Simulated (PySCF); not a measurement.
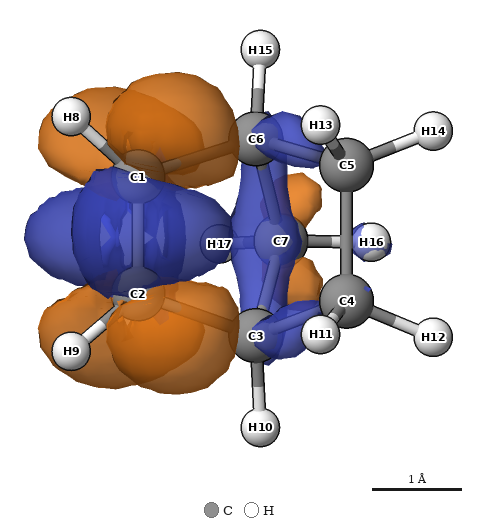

Figure. C7H10, SMILES `C1=CC2CCC1C2`. Unrelaxed difference density of S₁ less the ground state (TDHF singlet states), ±0.015 e/Å³; orange: gain, blue: loss.

Computed with PySCF, HF/6-31G*, geometry: GFN2-xTB. No frequency check shows the geometry to be a minimum. Without diffuse functions Rydberg states are missing, so the states' numbers hold for this basis only.

Geometry (Å), atoms numbered from 1:

```
C1       1.2563    0.6631   -0.5097
C2       1.2563   -0.6631   -0.5098
C3       0.0838   -1.1150    0.3223
C4      -1.1726   -0.7699   -0.5123
C5      -1.1726    0.7700   -0.5122
C6       0.0839    1.1150    0.3224
C7       0.0420   -0.0001    1.3721
H8       1.9051    1.3300   -1.0478
H9       1.9051   -1.3300   -1.0479
H10      0.1164   -2.1413    0.6804
H11     -1.1095   -1.1861   -1.5169
H12     -2.0664   -1.1678   -0.0323
H13     -1.1095    1.1863   -1.5168
H14     -2.0664    1.1678   -0.0322
H15      0.1164    2.1412    0.6805
H16     -0.8670   -0.0001    1.9717
H17      0.9139   -0.0000    2.0248
```

### How does the charge move on excitation?

0.36 e is displaced in all, mostly between regions of the same atoms. The state: 7.25 eV (171 nm), f = 0.188 (bright); the leading pair carries 96 %; hole on C1 and C2 (35 % each), electron on C1 and C2 (33 % each) and C3 and C6 (5 % each); their centroids lie 0.0 Å apart.

The PySCF run behind this (17 atoms in its input) took 1.9 min (wall time) on one thread of Intel Xeon 6975P-C (Granite Rapids). The host was shared with other jobs.
